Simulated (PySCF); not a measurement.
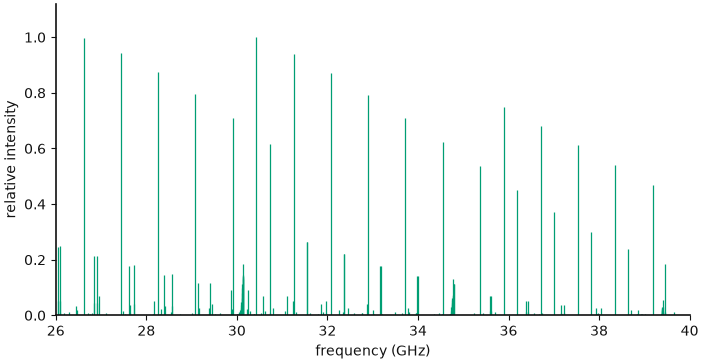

Simulated rotational absorption lines between 26 and 40 GHz at 2 K: rigid rotor with the equilibrium constants and dipole of one optimised conformer (PBE0-D3(BJ)/def2-SVP, PySCF), commonest isotopes; no centrifugal distortion, hyperfine structure, internal rotation or nuclear-spin weights; lines within 1 MHz of each other are summed.

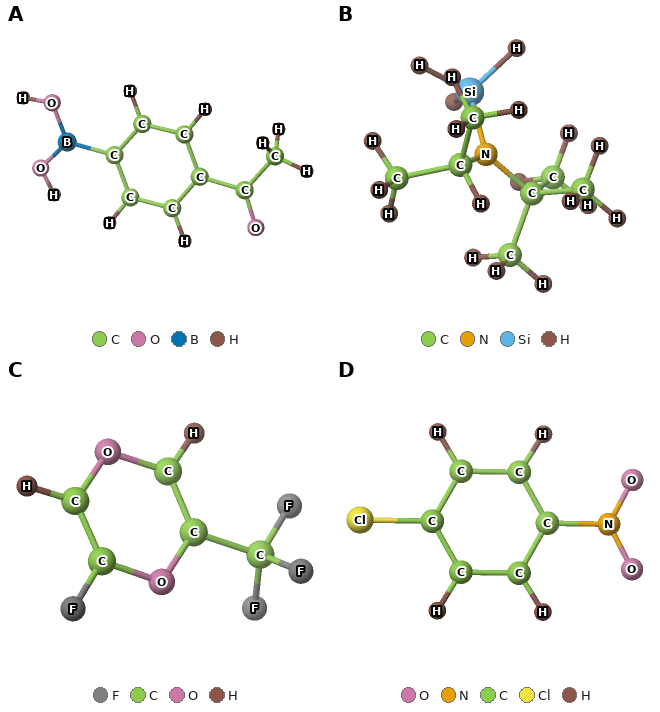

Which molecule gives this spectrum? The candidates are drawn in the second picture.

Structure A, C₈H₉BO₃, SMILES CC(=O)c1ccc(B(O)O)cc1. Rotational constants A, B, C = 2.729, 0.4409, 0.3814 GHz, |μa|, |μb|, |μc| = 1.75, 1.11, 0.48 D.

Known limits of this run: coarse grid, loose stop and no frequency check, small forces are noise and the end may be a saddle.

Timing: 4 timed runs behind this (PBE0-D3(BJ)/def2-SVP geometry optimisation; inputs of 13 to 28 atoms) took 1.9 to 4.8 min of wall time each, on one thread of Arm Neoverse V1 or Arm Neoverse V2. The hosts were shared, so the times are rough.
